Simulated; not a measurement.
**Na$_{3}$TaSe$_{4}$: density, localisation and related maps**

The calculation's input:

```
crystal:
  lattice:
    - [1.7717729225, 1.0229335737, 15.9035071826]
    - [-1.7717729225, 1.0229335737, 15.9035071826]
    - [0.0, -2.0458671475, 15.9035071826]
  atoms:
    - { symbol: Na, position: [0.7485350102, 0.7485350102, 0.7485350102] }
    - { symbol: Na, position: [0.5, 0.5, 0.5] }
    - { symbol: Na, position: [0.2514649898, 0.2514649898, 0.2514649898] }
    - { symbol: Ta, position: [0.0, 0.0, 0.0] }
    - { symbol: Se, position: [0.8773464071, 0.8773464071, 0.8773464071] }
    - { symbol: Se, position: [0.6325401873, 0.6325401873, 0.6325401873] }
    - { symbol: Se, position: [0.3674598127, 0.3674598127, 0.3674598127] }
    - { symbol: Se, position: [0.1226535929, 0.1226535929, 0.1226535929] }
kpoints:
  mp_grid: { grid: [8, 8, 8] }
hamiltonian:
  xc: r2scan
  dispersion: rvv10
scf:
  occupations: { method: fermi_dirac, width: 0.03 }
relax:
  f_tol: 0.01
  cell: {}
  max_steps: 120
output:
  write_density: true
  write_potential: true
  elf: true
  volumetric_format: npy
```

Launched as:

```sh
dft run input.yaml --threads 4 --pin off --max-ram 4608MiB --backend cpu --events-out ev --progress --plain --runs-dir out
```

Below, planes, directions and counts refer to the conventional cell (a = 3.62 Å, b = 3.62 Å, c = 46.53 Å, α = 90.00°, β = 90.00°, γ = 120.00°).

The fields are those of the run's last geometry, not of the input's.

Space group R-3m; a cell that goes back to a database of computed crystals (as listed there, or changed since), not necessarily the ambient phase; started from the Mg3ZnO4-166 prototype, which need not be the ambient phase.

The calculation used DFT, r2SCAN+rVV10, plane waves, PAW.

In a PAW calculation such maps are meaningful between the atoms, not at the nuclei.

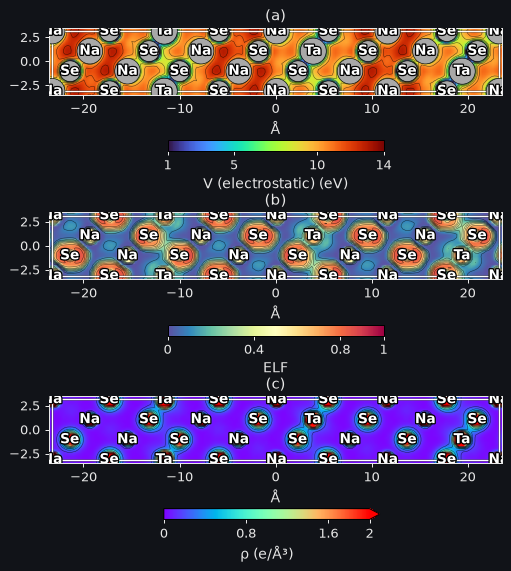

Figure 1. (a) electrostatic potential energy of an electron; (b) electron localisation function; (c) valence pseudo-density on the (110) plane of the conventional cell. Grey discs cover the atomic cores in the potential map.

Interpret the plot.

Answer.
- Atoms in the plane: Na, Ta and Se.
- Ta–Se (2.62 Å): ρ is about 0.44 e/Å³ halfway; the ELF is about 0.45 at the midpoint.
- Na–Se (2.81 Å): the density is about 0.19 e/Å³ at the midpoint; the ELF is about 0.60 at the midpoint; an ionic contact with no shared pair.
- Na–Se (2.93 Å): ρ is about 0.15 e/Å³ halfway; the ELF is about 0.55 at the midpoint (a largely ionic contact).
- Na–Se (3.06 Å): ρ is about 0.11 e/Å³ halfway, with its minimum of 0.06 e/Å³ about 1.2 Å from Na; the ELF is about 0.50 at the midpoint; a closed-shell, largely ionic contact.
- Between the atoms the lowest density in this plane is 0.02 e/Å³.
- The features right at Na and Ta lie inside the PAW spheres, where the map follows smoothed inner orbitals and isn't to be read closely.
- Outside the cores the potential energy rises away from the atoms and is highest about 2.1 Å from the nearest atoms; its zero is arbitrary.

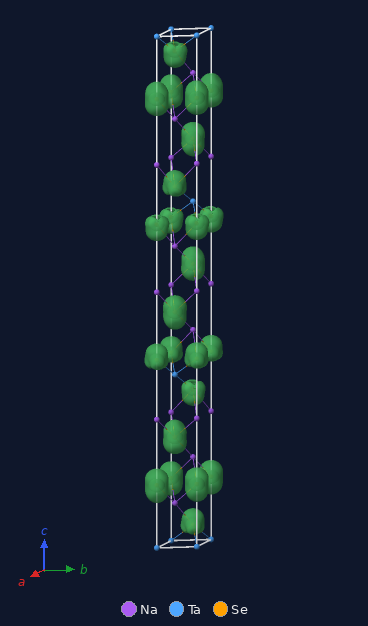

Figure 2. Isosurface of the electron localisation function at 0.75 (green), seen slightly off an axis. Only the valence region is drawn (cores and ρ < 0.01 e/Å³ removed). Sticks mark near contacts.

Describe the localisation domains.

Answer. The ELF exceeds this value in twelve regions wrapped around Se (the valence shell of each), counted in one cell of 24 atoms. Regions shared between cells count once.

Cost: the r2SCAN+rVV10 relaxation behind this (8 atoms in its input) took 2.5 min of wall time on 4 threads of Arm Neoverse V1, with a peak memory of 1.6 GiB. The host was shared, and the program was a development build.
